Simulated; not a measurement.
# H₈N₄Si: what the fields show

The calculation's input:

```
basis:
  gaussian: {orbitals: def2-SVPD}
crystal:
  periodic: [false, false, false]
  atoms:
    - {symbol: N, position_ang: [0.257446, 0.158315, 1.502303]}
    - {symbol: "N", position_ang: [1.585341, -0.460927, -0.768618]}
    - {symbol: N, position_ang: [-0.931503, 1.297867, -0.640097]}
    - {symbol: "N", position_ang: [-0.948397, -1.395626, -0.858927]}
    - {symbol: Si, position_ang: [-0.009254, -0.100047, -0.191288]}
    - {symbol: H, position_ang: [0.845784, -0.494416, 2.010611]}
    - {symbol: H, position_ang: [-0.520746, 0.460516, 2.079952]}
    - {symbol: H, position_ang: [2.360371, 0.117521, -0.459855]}
    - {symbol: H, position_ang: [1.705059, -0.727031, -1.740977]}
    - {symbol: H, position_ang: [-0.633590, 2.209027, -0.305990]}
    - {symbol: H, position_ang: [-1.288370, 1.365410, -1.588075]}
    - {symbol: H, position_ang: [-0.588143, -2.342826, -0.798579]}
    - {symbol: H, position_ang: [-1.955053, -1.388624, -0.727813]}
hamiltonian: {xc: pbe0}
output: {forces: true, orbitals: {seedname: orbitals}}
```

Launched as:

```sh
dft run input.yaml --threads 2 --pin off --max-ram 4350MiB --events-out events.jsonl --progress --plain --runs-dir runs
```

Geometry: r2SCAN-D4/def2-SVP.

Level of theory: isolated molecule in a Gaussian basis; Kohn-Sham density functional theory, functional PBE0.

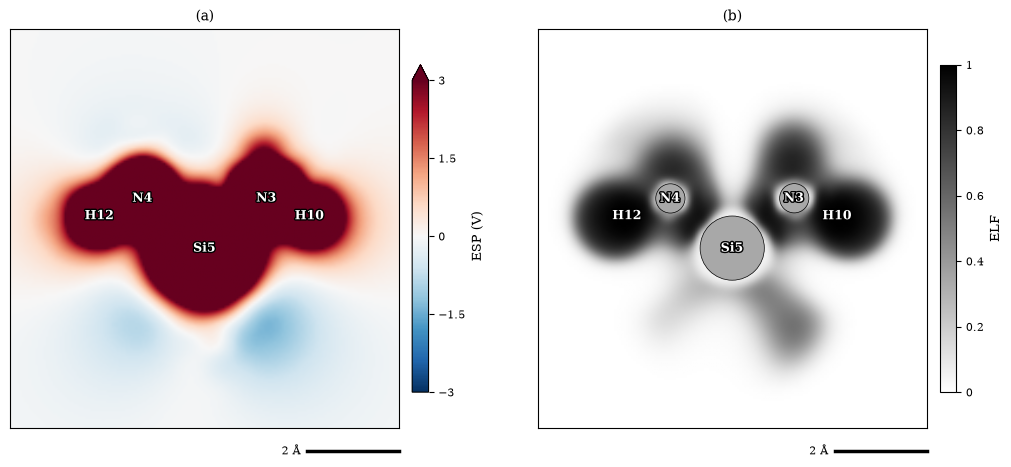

Figure 1. (a) electrostatic potential; (b) ELF on the plane of atoms Si5, N3 and H10. Grey discs cover the atomic cores in the ELF map.

Q: What does the map show?

A: Atoms in the plane: N, Si and H. Si–N (1.73 Å): the ELF peaks at about 0.95 between the atoms: a polar covalent bond. N–H (1.02 Å): the ELF climbs to about 1 towards the hydrogen, as it does in any bond to H: an ordinary covalent bond to hydrogen. In this plane, outside the dense part of the molecule, the potential is most negative (−1.4 V) near N1, N3 and N4, which lies off the plane.

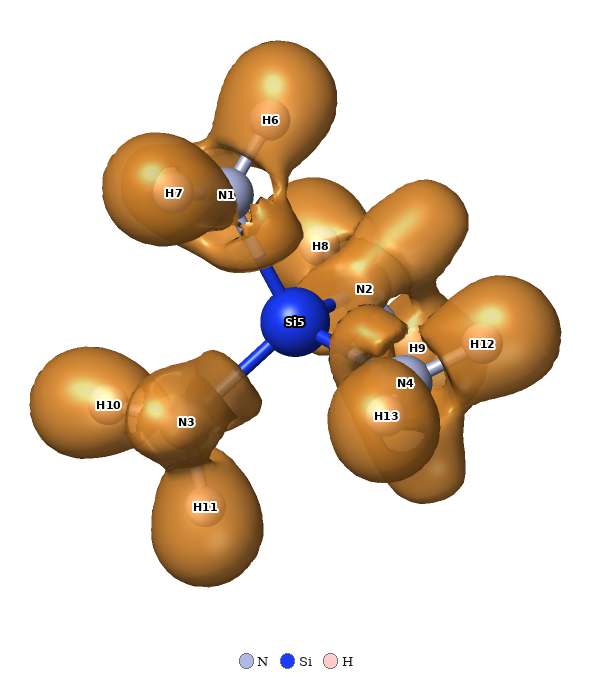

Figure 2. Isosurface of the electron localisation function at 0.8 (orange), seen at a tilt. Only the valence region is drawn (cores and ρ < 0.01 e/Å³ removed).

Q: Identify the bonds, lone pairs and shells in this picture.

A: At this value the surface marks out four joined regions spread over several atoms (H, N), in which their bonds and any lone pairs are merged.

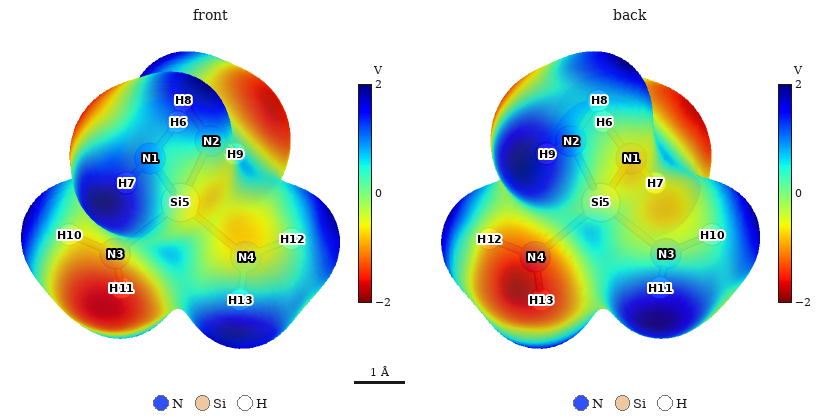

Figure 3. The electrostatic potential painted on the density surface at 0.004 e/bohr³, seen from the front and from behind; red is negative and blue positive.

Q: Describe the electrostatic potential map.

A: The most negative region (about −1.7 V, or −39 kcal/mol for a unit charge) lies over N1, N2, N3 and N4, the most positive (about +1.9 V, or +44 kcal/mol for a unit charge) over the H atoms.

Q: What dipole moment does the calculation give?

A: Its dipole moment is zero.

Timing: the run behind this (13 atoms in its input) needed 19 s of wall time on 2 threads of AMD EPYC (Zen 3). The host was shared, so the time is rough. The program was a development build.
